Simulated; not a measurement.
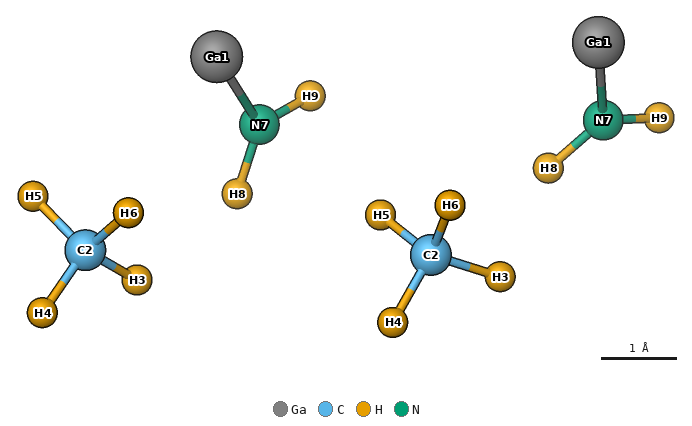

Two geometries of CH$_{6}$GaN, drawn at one scale. One is the start of a relaxation, the other its converged end. Style: ball-and-stick. Shown from a free direction.

Method: RKS PBE-D4/def2-SVP. Settings: no spin polarisation; force threshold 0.03 eV/Å; at most 50 steps.

Which geometry has the lower energy?

The right one is the relaxed one. The run was meant to prepare an end point of a later path (reaction) calculation, from a guessed geometry; whether the relaxed structure still is that end point isn't judged here. Over 14 accepted moves (17 points after the start) the energy falls by 3.33 kJ/mol. Largest force component: 0.14 eV/Å at the start, 0.022 eV/Å at the end. The line search rejected the trial steps at points 2, 9, 11 of the run, counted from 0. The forces were under the threshold at step 8 (counted from 0), but the run went on from there. H8 moves most after the best rigid fit: 0.58 Å. By element the largest moves are H 0.58 Å, Ga 0.52 Å, N 0.07 Å, C 0.06 Å. Bond angles that change, for instance: Ga1–N7–H8 127.6° → 125.4°. The run took 35 s on 2 threads of Intel(R) Xeon(R) Platinum 8259CL CPU @ 2.50GHz (Skylake/Cascade Lake), on a shared host, peak memory 0.15 GiB.

Limits of the set-up: the start holds two separate molecules, 2.5 Å apart at their closest, whose relative position is a soft coordinate.
